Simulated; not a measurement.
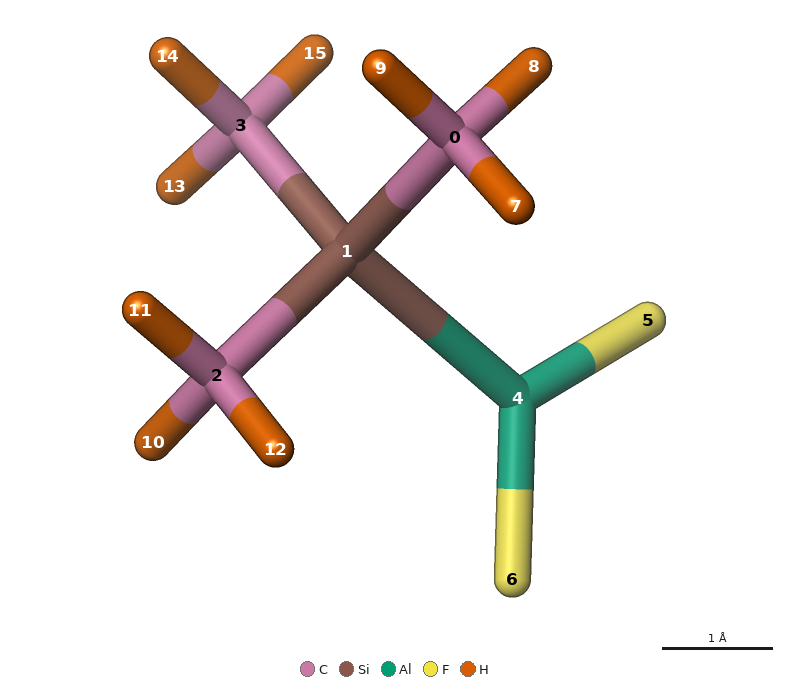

Starting geometry of the run. Atoms are numbered from 0, in the order of the input.

Input file:

```yaml
crystal:
  periodic: [false, false, false]
  atoms:
    - {symbol: C, position_ang: [0.346396, 0.841101, 1.651058]}
    - {symbol: Si, position_ang: [0.010893, -0.025155, 0.016390]}
    - {symbol: C, position_ang: [1.397981, -1.231428, -0.364620]}
    - {symbol: C, position_ang: [-1.624226, -0.946754, 0.132470]}
    - {symbol: Al, position_ang: [-0.146236, 1.655332, -1.762209]}
    - {symbol: F, position_ang: [-1.262478, 2.870332, -1.704784]}
    - {symbol: F, position_ang: [0.834959, 1.662949, -3.089322]}
    - {symbol: H, position_ang: [1.303408, 1.368188, 1.641178]}
    - {symbol: H, position_ang: [-0.436153, 1.565878, 1.887480]}
    - {symbol: H, position_ang: [0.378605, 0.105241, 2.460752]}
    - {symbol: H, position_ang: [1.228751, -1.749720, -1.311251]}
    - {symbol: H, position_ang: [1.467854, -1.985575, 0.425473]}
    - {symbol: H, position_ang: [2.362885, -0.723620, -0.431561]}
    - {symbol: H, position_ang: [-1.849637, -1.488592, -0.789085]}
    - {symbol: H, position_ang: [-1.582481, -1.676017, 0.947632]}
    - {symbol: H, position_ang: [-2.453521, -0.264958, 0.334600]}
basis:
  gaussian: {orbitals: "6-31G*"}
hamiltonian: {xc: {name: r2SCAN}}
correlation: {method: rpa}
md: {timestep: 0.5 fs, n_steps: 20, ensemble: nve, temperature: 300, initial_velocities: maxwell_boltzmann, seed: 439}
```

It was started with:

```sh
dft run in.yaml --threads 2 --pin off --events-out ev --progress --plain --max-ram 20480MiB --backend cpu
```

What the program printed:

```
Error: forces are implemented only for Hartree–Fock and Kohn–Sham states of molecules, for MP2, coupled cluster and FCI on these and for active spaces without a correction or with SC-NEVPT2: ask for no forces
```

The input was rejected before any iteration.

The calculation behind this (16 atoms in its input) lasted 0.06 s of wall time on 2 threads of AMD EPYC 7R13. The host was shared, and the program was a development build.
